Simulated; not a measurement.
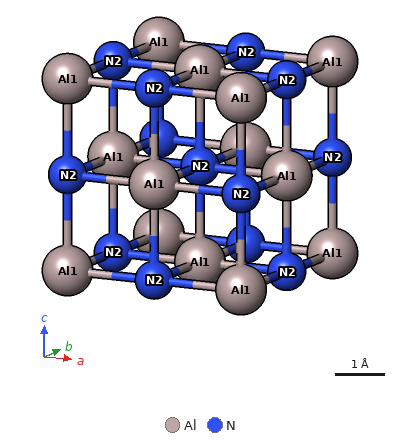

The structure as given in the input (ball-and-stick view of the cell 4 times as large as that of the calculation, set on its symmetry axes, seen at an oblique angle; atoms are numbered from 1 in the order of the input). An atom can appear more than once, as a periodic image. Near neighbours in the periodic cell (some may lie outside the picture): Al has 6 N at 2.01 Å; N has 6 Al at 2.01 Å.

# Single-point calculation of AlN

System: AlN (2 atoms in the cell).
Method: DFT PBE0, scalar-relativistic, plane waves, PAW, no spin polarisation.

It belongs to a series of runs on one base structure; here: volume × 1.000 of the coarse rest volume. Figures and captions count atoms from 1; the log counts them from 0 in places.

**Input file**
```yaml
crystal:
  lattice:
    - [0.0, 2.0148, 2.0148]
    - [2.0148, 0.0, 2.0148]
    - [2.0148, 2.0148, 0.0]
  atoms:
    - { symbol: Al, position: [0.0, 0.0, 0.0] }
    - { symbol: "N", position: [0.5, 0.5, 0.5] }
basis:
  ecutwfc: 420
kpoints:
  mp_grid: { grid: [8, 8, 8] }
hamiltonian:
  xc: pbe0
scf:
  occupations: { method: gaussian, width: 0.02 }
output:
  forces: true
  stress: true
  eigenvalues: true
```

Hardware: 4 threads of Intel Xeon (Granite Rapids), 32 GiB of memory available, shared host.

Run as:
```bash
dft run input.yaml --threads 4 --pin off --max-ram 12288MiB --backend cpu --events-out ev --progress --plain --runs-dir out
```

**What the program printed**
```
Warning: output.stress: scf.convergence.dr2_threshold = 1e-7 eV (the SCF's general default) is looser than the 2e-10 eV advised for a printed stress (1e-10 eV for each atom of the cell: 2). What an SCF threshold leaves in a stress goes as its square root, and in the free energy as the threshold itself, and one threshold admits the most on a small cell: of the crystals measured, under no hybrid functional and no lock of the moments, on runs that ended without the residual-converged pass, on stresses that held no estimate of that error, the worst erred by over 100 MPa in a component at 1e-7 eV an atom and by under 5 at 1e-10. Set scf.convergence.dr2_threshold to 2e-10 eV or tighter. The threshold is an SCF's pass mark: one that does not reach it within its budget of iterations ends unconverged, or closes short of it on a stop that the run arms, and scf.convergence.dr2_threshold's page says what that costs each kind of run
Warning: output.stress: scf.exx.energy_threshold = 1e-6 eV is looser than the 2e-8 eV advised for a stress under a hybrid functional (1e-8 eV for each atom of the cell: 2). Every SCF of the exchange loop can meet its threshold on dr2 while the loop round them stops early: no threshold on dr2 bounds what that leaves in the stress. Set scf.exx.energy_threshold to 2e-8 eV or tighter. The threshold is the loop's pass mark: a loop that does not reach it within its budget of cycles ends unconverged, and scf.exx.energy_threshold's page has the law
Engine: dft, x86_64-unknown-linux-gnu
Pseudopotentials: kind: paw
Pseudopotential: Al, paw, valence charge 3, recommended cutoff 420 eV (normal), Al.paw
Pseudopotential: N, paw, valence charge 5, recommended cutoff 420 eV (normal), N.paw
Functional definition: PBE0
  parameter a = 0.25
  parameter kappa = 0.804
  parameter beta = 0.06672455060314922
  exchange = (1 - a)*pbe_x(kappa = kappa, mu = beta*pi^2/3) + a*exact_x
  correlation = pbe_c(beta = beta)
Crystal: 2 atoms, lattice volume = 16.358 Å³
Basis set: ecut = 420 eV, 331 PW (Γ), exchange–correlation on 40×40×40 points (8 copies of the dense FFT grid, shifted against one another)
Bands: 8, of which v1, the nominal top of the filled ones, is band 4 counted from 1 (3 counted from 0)
Symmetry: 48 space group operations
Space group: Fm-3m (ITA 225), of the structure as read, at distance tolerance 2.5e-5 Å
k-points: 29 of 512
Non-local potential: Al, projectors of the file, l = 0: 2, l = 1: 2, l = 2: 1
Non-local potential: N, projectors of the file, l = 0: 2, l = 1: 2, l = 2: 1
PAW form: soft (Blöchl's): semilocal exchange-correlation on the pseudo side does not see the compensation charge
PAW frozen core: Al, regenerated for the run's functional, and the local potential with it (the file was generated under x = pbe(κ = 0.804, μ = 0.2195149727645171), c = pbe(β = 0.06672455060314922))
PAW frozen core: N, regenerated for the run's functional, and the local potential with it (the file was generated under x = pbe(κ = 0.804, μ = 0.2195149727645171), c = pbe(β = 0.06672455060314922))
PAW one-centre angular grid: Al, 110 points (default); XC on 64 Gauss nodes
PAW one-centre angular grid: N, 110 points (default); XC on 64 Gauss nodes
Initial density: superposition of atomic densities (neutral atoms: chi_scale 0, normalization atom), corrected by the library's trained network
Initial wavefunctions: pseudopotential atomic-orbital guess
Functional: x = pbe(κ = 0.804, μ = 0.2195149727645171), c = pbe(β = 0.06672455060314922), warm-up for x = 0.75 pbe(κ = 0.804, μ = 0.2195149727645171) + 0.25 exact, c = pbe(β = 0.06672455060314922)
SCF iter   1: F=—  HF=-923.902897 eV  |F-HF|=—  |Δ(HF+E_count)|=         —  Δρ=1.23e-3  dr2=6.82e-5  ethr=1.77e-3  ⟨swp⟩=2.3  Hψ=1594  notcnv=0
preconditioner: auto → none  [insulator: Δε(μ)=4.750 eV  Ē_g=16.963 eV  σ=0.020 eV  W_gap=1.00  n_scr=0 (ndim 8)  ℏωp=26.0 eV  f_vac=0.000  D(μ)=0.00/eV (n_scr^D=0)]
SCF iter   2: F=-923.903084 eV  HF=-923.903035 eV  |F-HF|=4.90e-5  |Δ(HF+E_count)|=   1.38e-4  Δρ=6.39e-4  dr2=1.81e-5  ethr=8.53e-7  ⟨swp⟩=3.2  Hψ=458  notcnv=0  defer=10
SCF 1 stopped early in 2 iterations: F = -923.903084 eV  dr2 = 1.81e-5
  greatest PAW one-centre occupation: 0.786 electrons in one spin orbital (limit 2), on the N atom at site 1 (counted from 0), in its partial waves of l = 0
Initial density: handed on by an earlier stage of this run
Initial wavefunctions: those handed on with the density
Functional: x = 0.75 pbe(κ = 0.804, μ = 0.2195149727645171) + 0.25 exact, c = pbe(β = 0.06672455060314922)
Frozen-core exchange: fock
SCF iter   1: F=—  HF=-924.653007 eV  |F-HF|=—  |Δ(HF+E_count)|=         —  Δρ=6.35e-3  dr2=3.12e-3  ethr=2.26e-6  ⟨swp⟩=6.1  Hψ=1113  notcnv=0
preconditioner: auto → none  [insulator: Δε(μ)=6.887 eV  Ē_g=20.048 eV  σ=0.020 eV  W_gap=1.00  n_scr=0 (ndim 8)  ℏωp=26.0 eV  f_vac=0.000  D(μ)=0.00/eV (n_scr^D=0)]
SCF iter   2: F=—  HF=-924.651596 eV  |F-HF|=—  |Δ(HF+E_count)|=   1.41e-3  Δρ=2.91e-3  dr2=8.62e-4  ethr=2.26e-6  ⟨swp⟩=3.0  Hψ=574  notcnv=0
iter 3 solved again at ethr=2.83e-8 eV; its pass at ethr=2.26e-6 eV (dr2=2.26e-6 eV) is discarded
SCF iter   3: F=—  HF=-924.651247 eV  |F-HF|=—  |Δ(HF+E_count)|=   3.50e-4  Δρ=1.23e-4  dr2=3.44e-4  ethr=2.83e-8  ⟨swp⟩=2.0  Hψ=941  notcnv=0
SCF iter   4: F=—  HF=-924.654180 eV  |F-HF|=—  |Δ(HF+E_count)|=   2.93e-3  Δρ=5.91e-4  dr2=4.54e-5  ethr=2.67e-8  ⟨swp⟩=4.8  Hψ=800  notcnv=0
SCF iter   5: F=—  HF=-924.654167 eV  |F-HF|=—  |Δ(HF+E_count)|=   1.35e-5  Δρ=1.03e-4  dr2=5.58e-6  ethr=2.67e-8  ⟨swp⟩=4.0  Hψ=528  notcnv=0
SCF iter   6: F=-924.654201 eV  HF=-924.654202 eV  |F-HF|=1.37e-6  |Δ(HF+E_count)|=   3.56e-5  Δρ=7.82e-5  dr2=9.57e-7  ethr=1.05e-8  ⟨swp⟩=4.0  Hψ=537  notcnv=0  defer=1
SCF 2 stopped early in 6 iterations: F = -924.654201 eV  dr2 = 9.57e-7
hybrid outer 1: dexx = +3.341e-3 eV, tail = 6.13e-6 eV
Frozen-core exchange: fock
SCF iter   1: F=—  HF=-924.654235 eV  |F-HF|=—  |Δ(HF+E_count)|=         —  Δρ=3.44e-5  dr2=6.53e-8  ethr=3.83e-7  ⟨swp⟩=3.4  Hψ=584  notcnv=0
preconditioner: auto → none  [insulator: Δε(μ)=6.898 eV  Ē_g=20.047 eV  σ=0.020 eV  W_gap=1.00  n_scr=0 (ndim 8)  ℏωp=26.0 eV  f_vac=0.000  D(μ)=0.00/eV (n_scr^D=0)]
SCF iter   2: F=-924.654235 eV  HF=-924.654235 eV  |F-HF|=3.01e-10  |Δ(HF+E_count)|=   6.13e-8  Δρ=8.47e-6  dr2=5.49e-9  ethr=7.05e-10  ⟨swp⟩=3.7  Hψ=506  notcnv=0  defer=1
SCF 3 converged in 2 iterations: F = -924.654235 eV  dr2 = 5.49e-9
  Residual-converged pass: ⟨swp⟩=3.1  Hψ=436  notcnv=0  max |occ|·‖R‖ = 2.4e-6 eV (tolerance 2.4e-6 eV)  dr2=5.61e-9  dr2_onsite=1.65e-9  max |Δocc| = 0.0e0
```

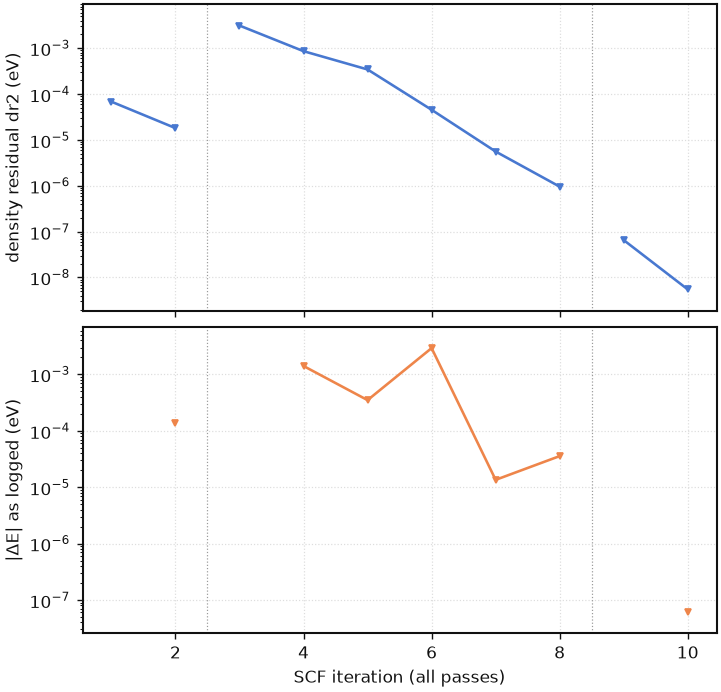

Convergence of the self-consistent field: density residual dr2 and size of the energy change against the SCF iteration. The run starts with a semilocal functional; after that each stretch between dotted lines is one SCF of the hybrid functional between two exact rebuilds of the exchange operator by the outer loop. Early passes are stopped at a loose threshold. The passes take 2, 6 and 2 iterations.

```
hybrid outer 2: dexx = +7.308e-8 eV, tail = 1.58e-8 eV, Δε = 2.29e-3 eV (about 1.45e-4 eV left of the loop's levels)
hybrid SCF converged: 2 outer / 8 inner (+2 warm-up), last move |dexx| = 7.31e-8 eV, tail = 1.58e-8 eV
Stability not checked: this state was not tested for a lower state beside it, because the functional holds exact exchange (a hybrid, or Hartree-Fock), whose exchange loop this test does not read (fock_operator; see scf.lower_state_search)
Free energy (F): -924.654235 eV
Frozen-core exchange: fock
Harris-Foulkes:  -924.654235 eV  (|F-HF|=3.01e-10)
Internal energy: -924.654235 eV  (E = F + TS)
E sigma→0 (E₀):  -924.654235 eV
Fermi energy:    13.583806 eV
--- Per-component energies (eV) ---
  E_band       = 24.873448
  E_kinetic    = 164.040938
  E_local      = -167.761585  (includes V_loc(G=0)·N_el)
  E_nonlocal   = 53.100414
  E_hartree    = 61.857368
  E_xc         = -80.212332
  E_vxc        = -85.571055  (∫ρ·V_xc dr)
  E_exx        = -21.552759  (= α·E_x^exact, valence–valence)
  E_paw        = -597.123416  (= ΣΔE_a)
  E_vpaw       = -19.545099  (= ΣTr[D̂ρ^β])
  E_aug_tail   = 0.000096  (compensation charges beyond the density's cutoff)
  E_ewald      = -336.937441
  E_core_change = -0.065517  (= ΣΔE_core)
  E_smearing   = -0.000000  (= −TS)
  E_closure    = -0.000001  (closes the sum)
  Σ components = -924.654235   (vs F -924.654235, Δ=-2.27e-13)
--- Forces (eV/Å), atoms counted from 1 ---
  atom   1  Al    -0.00000000     0.00000000     0.00000000
  atom   2  N      0.00000000    -0.00000000     0.00000000
  max |Σ_I F_I| component: 5.18e-30 eV/Å
--- Stress (GPa, compression-positive) ---
        0.141020       0.000000       0.000000
        0.000000       0.141020       0.000000
        0.000000       0.000000       0.141020
  P = ⅓ Tr σ = 0.1410 GPa (1.410 kbar)
--- Band table (eV; the first three rows and the last of 29) ---
  k-point 0: bands = ["-9.1879", "10.1350", "10.1350", "10.1350", "18.2373", "24.5899", "24.5899", "24.5899"]
  k-point 1: bands = ["-8.8434", "8.5197", "9.9268", "9.9268", "19.1297", "23.4693", "25.0666", "25.0666"]
  k-point 2: bands = ["-7.8647", "5.3876", "9.4742", "9.4742", "19.3538", "23.9323", "24.9528", "24.9528"]
  k-point 28: bands = ["-4.4665", "3.8731", "3.8731", "5.9070", "20.7715", "23.3679", "23.3679", "25.1140"]
```

**Key numbers**

```tsv
quantity	value
outcome	converged
space group (tolerance 0.01 Å)	Fm-3m (225)
electrons treated	8
free energy	−924.6542 eV
Fermi energy	13.584 eV
gap on the k-point mesh	6.90 eV
pressure	0.14 GPa
largest force (length of the vector)	under 0.001 eV/Å
wall time	3.1 s (CPU time 10 s)
peak memory	0.85 GiB
```

**Notes**

The program warns: the exchange loop's threshold is looser than advised for the stress; the SCF threshold is looser than advised for the printed stress.
